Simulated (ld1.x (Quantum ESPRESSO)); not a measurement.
# A PAW potential for tellurium, from input to tests

Task: generate the file, and judge it by its errors in other configurations, its logarithmic derivatives, its ghosts and its cutoff.

Program: ld1.x (Quantum ESPRESSO) 7.5. Reference atom: LDA (PW92), scalar-relativistic, spherical and spin-unpolarised. All values are calculated.

## 1. Starting point

The settings as typed:

```json
{"element": "tellurium (Te, Z = 52)", "type": "PAW", "frozen core": "[Ar] 3d10", "valence charge": "24", "reference configuration": "4s2 4p6 4d10 5s2 5p4", "partial waves": "4s (bound): rcut 1.00, rcutus 1.10 bohr; 5s (bound): rcut 1.00, rcutus 1.10 bohr; 4p (bound): rcut 1.15, rcutus 1.35 bohr; 5p (bound): rcut 1.15, rcutus 1.35 bohr; 4d (bound): rcut 1.30, rcutus 1.45 bohr; 4d channel at -0.45 Ry: rcut 1.30, rcutus 1.45 bohr", "local potential": "all-electron potential smoothed inside 1.25 bohr (lloc = -1)", "core correction": "Bessel-smoothed model core inside 0.75 bohr", "augmentation charge": "BG, radius 0.95 bohr"}
```

## 2. The generation run

Te.in reads:

```
 &input
   title='Te', zed=52., rel=1, dft='PW', iswitch=3,
   config='[Kr] 4d10 5s2 5p4',
   nld=3, rlderiv=1.60, eminld=-14.0, emaxld=5.0, deld=0.04
 /
 &inputp
   pseudotype=3, lpaw=.true., tm=.true., lloc=-1, rcloc=1.25,
   nlcc=.true., new_core_ps=.true., rcore=0.75,
   which_augfun='BG', rmatch_augfun=0.95,
   file_pseudopw='Te.UPF', file_wfcaegen='ae.wfc', file_wfcncgen='nc.wfc', file_beta='beta', file_chi='chi', file_wfcusgen='us.wfc'
 /
6
4S  1  0   2.00   0.00  1.00  1.10  0.0
5S  2  0   2.00   0.00  1.00  1.10  0.0
4P  2  1   6.00   0.00  1.15  1.35  0.0
5P  3  1   4.00   0.00  1.15  1.35  0.0
4D  3  2  10.00   0.00  1.30  1.45  0.0
4D  3  2   0.00  -0.45  1.30  1.45  0.0
 &test
   configts(1)='4s2 4p6 4d10 5s2 5p4'
 /
```

On the command line:

```sh
$ ld1.x < Te.in > Te.out
```

What the program wrote to Te.out (without the banner and most projector matrices):

```text
     Program LD1 v.7.5
     --------------------------- All-electron run ----------------------------

     Te
     scalar relativistic calculation

     atomic number is 52.00
     dft =PW   lsd =0 sic =0 latt =0  beta=0.20 tr2=1.0E-14
     Exchange-correlation= PW
                           (   1   4   0   0   0   0   0)
     mesh =1245 r(mesh) =  99.36066 a.u. xmin = -7.00 dx = 0.01250
     1 Ry =  13.60569312 eV, c = 137.03599908

     n l     nl                  e(Ry)          e(Ha)          e(eV)
     1 0     1S 1( 2.00)     -2322.0749     -1161.0374    -31593.4379
     2 0     2S 1( 2.00)      -356.1607      -178.0804     -4845.8134
     2 1     2P 1( 6.00)      -319.9065      -159.9533     -4352.5498
     3 0     3S 1( 2.00)       -70.8393       -35.4197      -963.8184
     3 1     3P 1( 6.00)       -59.0535       -29.5268      -803.4642
     4 0     4S 1( 2.00)       -12.0534        -6.0267      -163.9953
     4 1     4P 1( 6.00)        -8.3933        -4.1967      -114.1969
     3 2     3D 1(10.00)       -41.1810       -20.5905      -560.2962
     4 2     4D 1(10.00)        -3.0649        -1.5325       -41.7006
     5 0     5S 1( 2.00)        -1.1288        -0.5644       -15.3576
     5 1     5P 1( 4.00)        -0.4492        -0.2246        -6.1111

     final scf error:  9.6E-15 reached in  36 iterations

     Etot =  -13577.696645 Ry,   -6788.848323 Ha, -184733.973871 eV

     Ekin =   14222.642565 Ry,    7111.321283 Ha,  193508.910144 eV
     Encl =  -32856.295653 Ry,  -16428.147827 Ha, -447032.675818 eV
     Eh   =    5395.634599 Ry,    2697.817299 Ha,   73411.348555 eV
     Exc  =    -339.678156 Ry,    -169.839078 Ha,   -4621.556751 eV

     normalization and overlap integrals

     s(1S/1S) =  1.000000  <r> =   0.0278  <r2> =    0.0010  r(max) =   0.0181
     s(2S/2S) =  1.000000  <r> =   0.1200  <r2> =    0.0170  r(max) =   0.1014
     s(2P/2P) =  1.000000  <r> =   0.1048  <r2> =    0.0134  r(max) =   0.0810
     s(3S/3S) =  1.000000  <r> =   0.3226  <r2> =    0.1190  r(max) =   0.2934
     s(3P/3P) =  1.000000  <r> =   0.3206  <r2> =    0.1192  r(max) =   0.2861
     s(4S/4S) =  1.000000  <r> =   0.7647  <r2> =    0.6613  r(max) =   0.7038
     s(4P/4P) =  1.000000  <r> =   0.8213  <r2> =    0.7700  r(max) =   0.7399
     s(3D/3D) =  1.000000  <r> =   0.2970  <r2> =    0.1045  r(max) =   0.2372
     s(4D/4D) =  1.000000  <r> =   0.9732  <r2> =    1.1146  r(max) =   0.8076
     s(5S/5S) =  1.000000  <r> =   2.0760  <r2> =    4.9007  r(max) =   1.7749
     s(5P/5P) =  1.000000  <r> =   2.6628  <r2> =    8.2316  r(max) =   2.1679

     ------------------------ End of All-electron run ------------------------

     --------------------- Generating PAW atomic setup --------------------

      Generating local potential from pseudized AE potential:
      Matching radius rcloc =   1.2500

      Local pseudo, rcloc= 1.251 Estimated cut-off energy=    15.93 Ry

      Computing core charge for nlcc:

       r > 0.76 : true rho core
      Core charge pseudized with two Bessel functions
      Integrated core pseudo-charge :   4.08
      Wfc-us  4S rcutus= 1.104  Estimated cut-off energy=    44.06 Ry
      Wfc-us  5S rcutus= 1.104  Estimated cut-off energy=    85.85 Ry
      Wfc-us  4P rcutus= 1.348  Estimated cut-off energy=    47.58 Ry
      Wfc-us  5P rcutus= 1.348  Estimated cut-off energy=    88.72 Ry
      Wfc-us  4D rcutus= 1.453  Estimated cut-off energy=    56.68 Ry
      Wfc-us  4D rcutus= 1.453  Estimated cut-off energy=    91.81 Ry

     Required augmentation: BG   radius:    0.950000
     Message from routine us2paw:
     WARNING: using Bloechl style augmentation functions is not a good idea, as analytical overlap are not implemented in pwscf: use BESSEL or GAUSS instead.
     Message from routine us2paw:
     WARNING: using Bloechl style augmentation functions is not a good idea, as analytical overlap are not implemented in pwscf: use BESSEL or GAUSS instead.
     Message from routine us2paw:
     WARNING: using Bloechl style augmentation functions is not a good idea, as analytical overlap are not implemented in pwscf: use BESSEL or GAUSS instead.
     Message from routine us2paw:
     WARNING: using Bloechl style augmentation functions is not a good idea, as analytical overlap are not implemented in pwscf: use BESSEL or GAUSS instead.
     [... 1 repeated line left out ...]
     WARNING: using Bloechl style augmentation functions is not a good idea, as analytical overlap are not implemented in pwscf: use BESSEL or GAUSS instead.
     [... 1 repeated line left out ...]
     WARNING: using Bloechl style augmentation functions is not a good idea, as analytical overlap are not implemented in pwscf: use BESSEL or GAUSS instead.
     [... 1 repeated line left out ...]
     WARNING: using Bloechl style augmentation functions is not a good idea, as analytical overlap are not implemented in pwscf: use BESSEL or GAUSS instead.
     [... 1 repeated line left out ...]
     WARNING: using Bloechl style augmentation functions is not a good idea, as analytical overlap are not implemented in pwscf: use BESSEL or GAUSS instead.
     [... 1 repeated line left out ...]
     WARNING: using Bloechl style augmentation functions is not a good idea, as analytical overlap are not implemented in pwscf: use BESSEL or GAUSS instead.
     [... 1 repeated line left out ...]
     WARNING: using Bloechl style augmentation functions is not a good idea, as analytical overlap are not implemented in pwscf: use BESSEL or GAUSS instead.
     [... 1 repeated line left out ...]
     WARNING: using Bloechl style augmentation functions is not a good idea, as analytical overlap are not implemented in pwscf: use BESSEL or GAUSS instead.
     [... 1 repeated line left out ...]
     WARNING: using Bloechl style augmentation functions is not a good idea, as analytical overlap are not implemented in pwscf: use BESSEL or GAUSS instead.
     [... 1 repeated line left out ...]
     WARNING: using Bloechl style augmentation functions is not a good idea, as analytical overlap are not implemented in pwscf: use BESSEL or GAUSS instead.
     [... 1 repeated line left out ...]
     WARNING: using Bloechl style augmentation functions is not a good idea, as analytical overlap are not implemented in pwscf: use BESSEL or GAUSS instead.
     [... 1 repeated line left out ...]
     WARNING: using Bloechl style augmentation functions is not a good idea, as analytical overlap are not implemented in pwscf: use BESSEL or GAUSS instead.
     [... 1 repeated line left out ...]
     WARNING: using Bloechl style augmentation functions is not a good idea, as analytical overlap are not implemented in pwscf: use BESSEL or GAUSS instead.
     [... 1 repeated line left out ...]
     WARNING: using Bloechl style augmentation functions is not a good idea, as analytical overlap are not implemented in pwscf: use BESSEL or GAUSS instead.
     [... 1 repeated line left out ...]
     WARNING: using Bloechl style augmentation functions is not a good idea, as analytical overlap are not implemented in pwscf: use BESSEL or GAUSS instead.
     [... 1 repeated line left out ...]
     WARNING: using Bloechl style augmentation functions is not a good idea, as analytical overlap are not implemented in pwscf: use BESSEL or GAUSS instead.
     [... 1 repeated line left out ...]
     WARNING: using Bloechl style augmentation functions is not a good idea, as analytical overlap are not implemented in pwscf: use BESSEL or GAUSS instead.
     [... 1 repeated line left out ...]
     WARNING: using Bloechl style augmentation functions is not a good idea, as analytical overlap are not implemented in pwscf: use BESSEL or GAUSS instead.
     [... 1 repeated line left out ...]
     WARNING: using Bloechl style augmentation functions is not a good idea, as analytical overlap are not implemented in pwscf: use BESSEL or GAUSS instead.
     [... 1 repeated line left out ...]
     WARNING: using Bloechl style augmentation functions is not a good idea, as analytical overlap are not implemented in pwscf: use BESSEL or GAUSS instead.
     [... 1 repeated line left out ...]
     WARNING: using Bloechl style augmentation functions is not a good idea, as analytical overlap are not implemented in pwscf: use BESSEL or GAUSS instead.
     [... 1 repeated line left out ...]
     WARNING: using Bloechl style augmentation functions is not a good idea, as analytical overlap are not implemented in pwscf: use BESSEL or GAUSS instead.
     [... 1 repeated line left out ...]
     WARNING: using Bloechl style augmentation functions is not a good idea, as analytical overlap are not implemented in pwscf: use BESSEL or GAUSS instead.
     Gaussians generated with zeta:    34.284107

     Estimated PAW energy = -824.743405 Ryd

     The PAW screened D coefficients
    21.27435     8.11921     0.00000     0.00000     0.00000     0.00000
     8.11921     3.10980     0.00000     0.00000     0.00000     0.00000
     0.00000     0.00000    -0.62399     2.51775     0.00000     0.00000
     0.00000     0.00000     2.51775     1.05120     0.00000     0.00000
     0.00000     0.00000     0.00000     0.00000    -1.99082    -0.76177
     0.00000     0.00000     0.00000     0.00000    -0.76177    -0.83577

     The PAW descreened D coefficients (US)
   -11.27855    -4.54226     0.00000     0.00000     0.00000     0.00000
    -4.54226    -2.03941     0.00000     0.00000     0.00000     0.00000
     0.00000     0.00000     5.17988    -6.03196     0.00000     0.00000
     0.00000     0.00000    -6.03196    -7.45645     0.00000     0.00000
     0.00000     0.00000     0.00000     0.00000    12.23127     3.39302
     0.00000     0.00000     0.00000     0.00000     3.39302    -2.31964

     ------------------- End of pseudopotential generation -------------------

     [... the all-electron block is printed once more ...]


     Computing logarithmic derivative in   1.59604
     Computing logarithmic derivative in   1.59604
     Computing the partial wave expansion
     R is outside the sphere for l=    0 j= 0.00
     R is outside the sphere for l=    0 j= 0.00
     R is outside the sphere for l=    1 j= 0.00
     R is outside the sphere for l=    1 j= 0.00
     R is outside the sphere for l=    2 j= 0.00
     R is outside the sphere for l=    2 j= 0.00

     ---------------------- Testing the pseudopotential ----------------------

     Te
     scalar relativistic calculation

     atomic number is 52.00   valence charge is 24.00
     dft = SLA  PW   NOGX NOGC   lsd =0 sic =0 latt =0  beta=0.20 tr2=1.0E-14
     mesh =1245 r(mesh) =  99.36066 xmin = -7.00 dx = 0.01250

     n l     nl             e AE (Ry)        e PS (Ry)    De AE-PS (Ry)
     1 0     4S   1( 2.00)      -12.05343      -12.05314       -0.00029
     2 1     4P   1( 6.00)       -8.39332       -8.39317       -0.00015
     3 2     4D   1(10.00)       -3.06494       -3.06486       -0.00008
     2 0     5S   1( 2.00)       -1.12876       -1.12873       -0.00004
     3 1     5P   1( 4.00)       -0.44916       -0.44912       -0.00004

     eps = 7.1E-15  iter = 14

     Etot =  -13577.696645 Ry,   -6788.848323 Ha, -184733.973871 eV
     Etotps =  -824.743309 Ry,    -412.371655 Ha,  -11221.204368 eV

     Ekin =     694.388287 Ry,     347.194144 Ha,    9447.633943 eV
     Encl =   -1620.408691 Ry,    -810.204345 Ha,  -22046.783383 eV
     Ehrt =     440.955610 Ry,     220.477805 Ha,    5999.506708 eV
     Ecxc =    -339.678515 Ry,    -169.839258 Ha,   -4621.561636 eV
     (Ecc =     -10.768933 Ry,      -5.384467 Ha,    -146.518800 eV)

     ---------------------- End of pseudopotential test ----------------------
```

Wall time 1.4 s (1 thread of Neoverse-V2, shared host). (Generation and the later configuration tests together.)

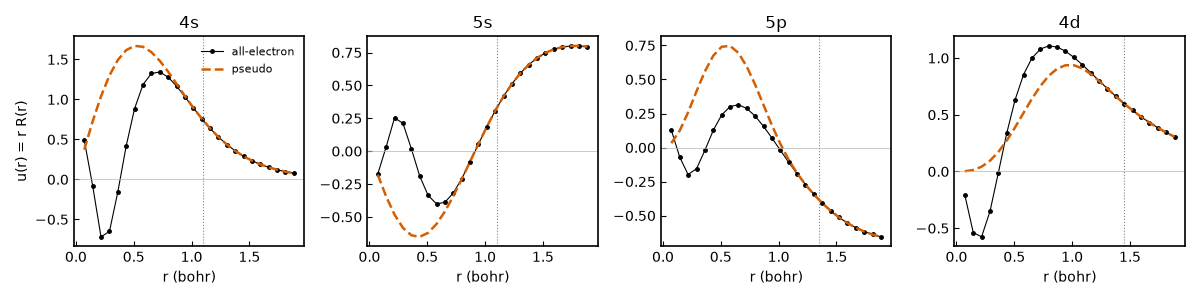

Bound waves of the atom and their pseudo partners (4s, 5s, 5p, 4d), with the matching radii dotted. The curves join 26 sampled radii, too few to resolve the innermost nodes.

## 3. Transferability test

Te.test.in reads:

```
 &input
   title='Te', zed=52., rel=1, dft='PW', iswitch=2,
   config='[Kr] 4d10 5s2 5p4'
 /
 &test
   file_pseudo='Te.UPF', nconf=10,
   configts(1)='4s2 4p6 4d10 5s2 5p4',
   configts(2)='4s2 4p6 4d10 5s2 5p3',
   configts(3)='4s2 4p6 4d10 5s2 5p2',
   configts(4)='4s2 4p6 4d10 5s2 5p1',
   configts(5)='4s2 4p6 4d10 5s2 5p0',
   configts(6)='4s2 4p6 4d10 5s1 5p5',
   configts(7)='4s2 4p6 4d10 5s1 5p4',
   configts(8)='4s2 4p5 4d10 5s2 5p4',
   configts(9)='4s2 4p6 4d10 5s2 5p4', lsdts(9)=1,
   configts(10)='4s2 4p6 4d10 5s2 5p3', lsdts(10)=1
 /
```

On the command line:

```sh
$ ld1.x < Te.test.in > Te.test.out
```

Te.test.out, the pseudopotential blocks:

```text
     ---------------------- Testing the pseudopotential ----------------------

     Te
     scalar relativistic calculation

     atomic number is 52.00   valence charge is 24.00
     dft =SLA  PW   NOGX NOGC   lsd =0 sic =0 latt =0  beta=0.20 tr2=1.0E-14
     mesh =1245 r(mesh) =  99.36066 xmin = -7.00 dx = 0.01250

     n l     nl             e AE (Ry)        e PS (Ry)    De AE-PS (Ry)
     1 0     4S   1( 2.00)      -12.05343      -12.05314       -0.00029
     2 1     4P   1( 6.00)       -8.39332       -8.39317       -0.00015
     3 2     4D   1(10.00)       -3.06494       -3.06486       -0.00008
     2 0     5S   1( 2.00)       -1.12876       -1.12873       -0.00004
     3 1     5P   1( 4.00)       -0.44916       -0.44912       -0.00004

     eps = 7.3E-15  iter = 14

     Etot =  -13577.696645 Ry,   -6788.848323 Ha, -184733.973871 eV
     Etotps =  -824.743309 Ry,    -412.371655 Ha,  -11221.204368 eV

     Ekin =     694.388287 Ry,     347.194144 Ha,    9447.633942 eV
     Encl =   -1620.408691 Ry,    -810.204345 Ha,  -22046.783382 eV
     Ehrt =     440.955610 Ry,     220.477805 Ha,    5999.506708 eV
     Ecxc =    -339.678515 Ry,    -169.839258 Ha,   -4621.561636 eV
     (Ecc =     -10.768933 Ry,      -5.384467 Ha,    -146.518800 eV)

     ---------------------- End of pseudopotential test ----------------------

     ---------------------- Testing the pseudopotential ----------------------

     Te
     scalar relativistic calculation

     atomic number is 52.00   valence charge is 24.00
     dft =SLA  PW   NOGX NOGC   lsd =0 sic =0 latt =0  beta=0.20 tr2=1.0E-14
     mesh =1245 r(mesh) =  99.36066 xmin = -7.00 dx = 0.01250

     n l     nl             e AE (Ry)        e PS (Ry)    De AE-PS (Ry)
     1 0     4S   1( 2.00)      -12.72131      -12.71900       -0.00231
     2 1     4P   1( 6.00)       -9.06076       -9.04072       -0.02004  !
     3 2     4D   1(10.00)       -3.73006       -3.70895       -0.02111  !
     2 0     5S   1( 2.00)       -1.74434       -1.74248       -0.00186
     3 1     5P   1( 3.00)       -1.02096       -1.02364        0.00267

     eps = 6.0E-15  iter = 19

     Etot =  -13576.968285 Ry,   -6788.484143 Ha, -184724.064028 eV
     Etotps =  -824.013780 Ry,    -412.006890 Ha,  -11211.278624 eV
     dEtot_ae =       0.728360 Ry
     dEtot_ps =       0.729529 Ry,   Delta E=      -0.001169 Ry

     Ekin =     697.213583 Ry,     348.606792 Ha,    9486.074053 eV
     Encl =   -1607.889138 Ry,    -803.944569 Ha,  -21876.446184 eV
     Ehrt =     425.899581 Ry,     212.949790 Ha,    5794.658994 eV
     Ecxc =    -339.237806 Ry,    -169.618903 Ha,   -4615.565487 eV
     (Ecc =     -10.768933 Ry,      -5.384467 Ha,    -146.518800 eV)

     ---------------------- End of pseudopotential test ----------------------

     ---------------------- Testing the pseudopotential ----------------------

     Te
     scalar relativistic calculation

     atomic number is 52.00   valence charge is 24.00
     dft =SLA  PW   NOGX NOGC   lsd =0 sic =0 latt =0  beta=0.20 tr2=1.0E-14
     mesh =1245 r(mesh) =  99.36066 xmin = -7.00 dx = 0.01250

     n l     nl             e AE (Ry)        e PS (Ry)    De AE-PS (Ry)
     1 0     4S   1( 2.00)      -13.48657      -13.48463       -0.00194
     2 1     4P   1( 6.00)       -9.82506       -9.77690       -0.04816  !
     3 2     4D   1(10.00)       -4.48991       -4.43841       -0.05149  !
     2 0     5S   1( 2.00)       -2.43060       -2.42893       -0.00166
     3 1     5P   1( 2.00)       -1.66013       -1.67177        0.01164  !

     eps = 1.3E-15  iter = 27

     Etot =  -13575.632948 Ry,   -6787.816474 Ha, -184705.895845 eV
     Etotps =  -822.671589 Ry,    -411.335795 Ha,  -11193.017187 eV
     dEtot_ae =       2.063697 Ry
     dEtot_ps =       2.071720 Ry,   Delta E=      -0.008023 Ry

     Ekin =     701.822378 Ry,     350.911189 Ha,    9548.779902 eV
     Encl =   -1595.192580 Ry,    -797.596290 Ha,  -21703.700717 eV
     Ehrt =     409.473110 Ry,     204.736555 Ha,    5571.165482 eV
     Ecxc =    -338.774498 Ry,    -169.387249 Ha,   -4609.261855 eV
     (Ecc =     -10.768933 Ry,      -5.384467 Ha,    -146.518800 eV)

     ---------------------- End of pseudopotential test ----------------------
```

7 tests gave no usable energy difference (4s2 4p6 4d10 5s2 5p1; 4s2 4p6 4d10 5s2 5p0; 4s2 4p6 4d10 5s1 5p5; 4s2 4p6 4d10 5s1 5p4; others); the test run stopped with "negative rho".

The tests as a table, with energies relative to 4s2 4p6 4d10 5s2 5p4.

```tsv
valence configuration	charge	ΔE all-electron (eV)	error AE − PS (meV)
4s2 4p6 4d10 5s2 5p3	+1	9.910	-16
4s2 4p6 4d10 5s2 5p2	+2	28.078	-109
```

## 4. Does it scatter like the atom?

Taken from the files of the generation run. The phase is arctan(r·u′/u) with u = r·R, unwrapped, with energies in Ry. A pole is an energy at which the radial function vanishes at the test radius. The pseudo phase is shifted by a multiple of π to meet the all-electron one at the reference energy. Levels narrower than the energy grid can be missing from the poles. Left out: p, where the overlap operator is not positive , so their phases aren't trusted. The last column is the largest difference on the grid between −1 and +1 Ry.

| channel | radius (bohr) | reference (Ry) | poles AE | poles PS | window around the reference with phases within 0.05 rad (Ry) | largest difference near zero (rad) |
| --- | --- | --- | --- | --- | --- | --- |
| s | 1.60 | -1.13 | -11.83 | -11.83 | the whole range | 0.005 |
| d | 1.60 | -3.06 | -2.09 | -2.09 | below 3.3 | 0.001 |

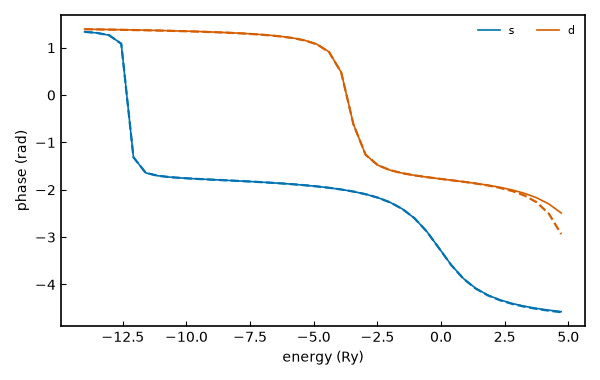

Phases by channel: all-electron solid, pseudo dashed.

## 5. Cutoff and ghost test in a Bessel basis

This step uses the generator's waves and projectors in a separate script. Basis: spherical Bessel functions vanishing at 20 bohr, q² up to the cutoff; potential fixed at the reference.

No cutoffs are read. The overlap operator is not positive in p (lowest eigenvalue -0.226), so the test is not defined there. The ghost test is not conclusive.

## 6. What came out

| quantity | value |
| --- | --- |
| cutoffs | not determined |
| bound ghosts | not determined |
| largest test error (AE − PS) | -109 meV, for 4s2 4p6 4d10 5s2 5p2 (7 tests unsolved) |
| largest phase difference near zero energy, channels read | 0.005 rad |
| lowest eigenvalue of the overlap (Bessel basis) | -0.226 (p) |

What this shows: The overlap operator is not positive definite in p, so a plane-wave run would break down once the basis is large enough. By total energies transferability is poor: the largest error is 109 meV on 28.1 eV, for 4s2 4p6 4d10 5s2 5p2. The test run broke off, so later configurations gave nothing; the verdict rests on few tests. No cutoffs are read. Ghosts could not be judged. Near zero energy the phases of the channels with partial waves that could be evaluated agree within 0.005 rad.
